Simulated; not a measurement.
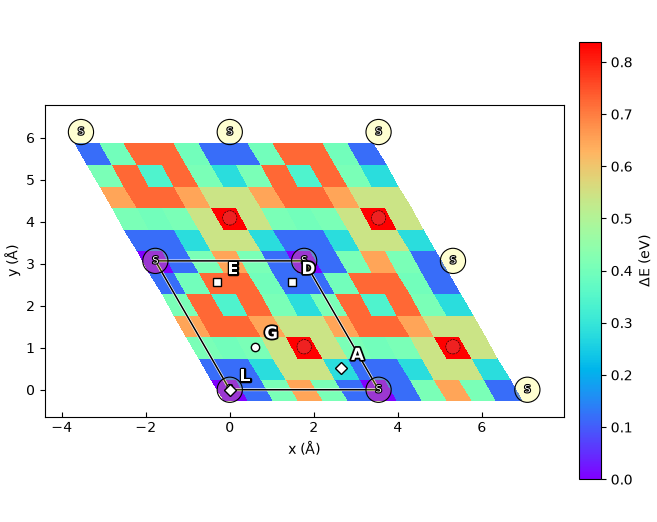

H on a two-dimensional sheet of ZrS₂ of the 1H type (12 atoms of substrate and one adsorbate in a 2 × 2 cell). H is moved over the surface cell; relaxed at each place: the height of the adsorbate's atoms; substrate rigid; the origin of the map has the adsorbate above S5. Places are given modulo a cell vector. The map is drawn in real space over the plane of the surface. Grid: 6 × 6 points; 10 points were computed and 26 follow by symmetry. Places are given in fractions of the 1 × 1 surface cell. Energies: eV, counted from the lowest grid point. At some places the adsorbate sinks to or below the level of the top layer. The magnetic moment jumps between some neighbouring points. Level of theory: DFT PBE+D3(BJ), scalar-relativistic, plane waves, PAW. Settings: cutoff 420 eV, k-mesh 6×6×1, gaussian smearing 0.05 eV, spin-polarised.

Drawn: one coloured cell a grid point, labelled circles for the atoms of the top layer and small ones for the second layer, the outline of one cell of the 2 × 2 shown, lettered points.

**Is L the lowest point of the computed grid?**

Yes. L, at the top site over a surface S atom, (0/6, 0/6) of the cell vectors, has the lowest energy of the grid.

**Rank the lettered points by energy, lowest first.**

L (0.00 eV), D (0.12 eV), A (0.28 eV), G (0.41 eV), E (0.73 eV).

PAW datasets: the set soft_1.

The run behind this (13 atoms in its input) took 48 min (wall time) on 4 threads of Arm Neoverse N1. Command: `dft run input.yaml --threads 4 --pin off --max-ram 12288MiB --backend cpu --events-out ev --progress --plain --runs-dir out`. The host was shared, and the program was a development build.
